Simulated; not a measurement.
# A ladder of methods for InH2 (SMILES [InH2])

The species is InH2 (3 atoms), meant as a doublet with charge 0. As SMILES, `[InH2]`. Geometry: relaxed at PBE0-D4/def2-TZVP.

```xyz
3

In    0.3846   -0.4254    0.1498
H     0.6913    1.2654    0.5216
H    -1.0869   -0.9048   -0.6847
```

Each level gives the vertical energy of the quartet above the doublet (eV). The values are calculated.

```json
{"level": "USVWN5/STO-3G", "kind": "LDA", "program": "unnamed code", "value (eV)": "3.68", "less FCI/STO-3G": "-1.08", "CPU time (all runs)": "2.2 s"}
{"level": "UPBE/STO-3G", "kind": "GGA", "program": "unnamed code", "value (eV)": "3.75", "less FCI/STO-3G": "-1.01", "CPU time (all runs)": "3.6 s"}
{"level": "U-r2SCAN0/STO-3G", "kind": "hybrid meta-GGA", "program": "unnamed code", "value (eV)": "4.27", "less FCI/STO-3G": "-0.49", "CPU time (all runs)": "11 s"}
{"level": "UCAM-B3LYP/STO-3G", "kind": "range-separated hybrid", "program": "unnamed code", "value (eV)": "4.32", "less FCI/STO-3G": "-0.44", "CPU time (all runs)": "4.7 s"}
{"level": "UB2PLYP/STO-3G", "kind": "double hybrid", "program": "unnamed code", "value (eV)": "4.59", "less FCI/STO-3G": "-0.17", "CPU time (all runs)": "3.9 s"}
{"level": "RPA@PBE/STO-3G", "kind": "RPA", "program": "unnamed code", "value (eV)": "4.12", "less FCI/STO-3G": "-0.64", "CPU time (all runs)": "3.8 s"}
{"level": "UMP2/STO-3G", "kind": "perturbation theory", "program": "unnamed code", "value (eV)": "5.00", "less FCI/STO-3G": "+0.24", "CPU time (all runs)": "0.94 s"}
{"level": "UCCSDT(Q)/STO-3G", "kind": "coupled cluster or CI", "program": "unnamed code", "value (eV)": "4.76", "less FCI/STO-3G": "0.00", "CPU time (all runs)": "3.6 s"}
{"level": "UCCSDT/STO-3G", "kind": "coupled cluster or CI", "program": "unnamed code", "value (eV)": "4.76", "less FCI/STO-3G": "0.00", "CPU time (all runs)": "1.9 s"}
{"level": "FCI/STO-3G", "kind": "exact in the basis", "program": "unnamed code", "value (eV)": "4.76", "less FCI/STO-3G": "0.00", "CPU time (all runs)": "1.5 s"}
```

FCI/STO-3G is exact within its basis and frozen core, so for wave-function methods in that basis the difference is their error; functionals converge differently with the basis, so for them it is only a difference. All-electron rows without a relativistic Hamiltonian named are non-relativistic. Spin-orbit coupling, which can split open shells on such heavy atoms by tenths of an eV, is left out. The values span 3.68 to 5.00 eV. All rows use very small basis sets, so even the best lies far from the true value. In the correlated wave-function rows the outer d shell of In is correlated, in sets not made for it. CPU times are rough (shared hosts): they show what a rung costs within a factor of a few.

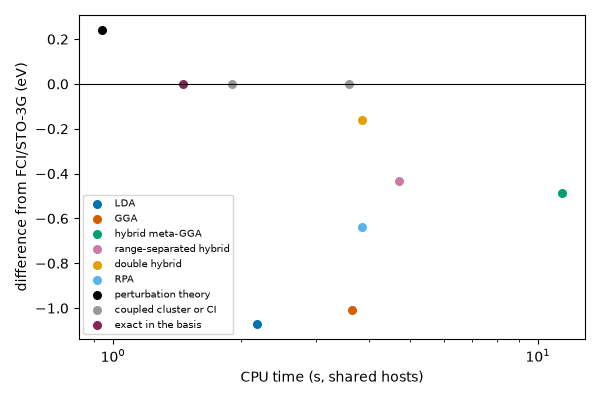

Difference from FCI/STO-3G against processor time, one point a level.

Hardware used for the timed run behind this: one thread of Arm Neoverse V2. The machine was shared with other jobs. The program was a development build.
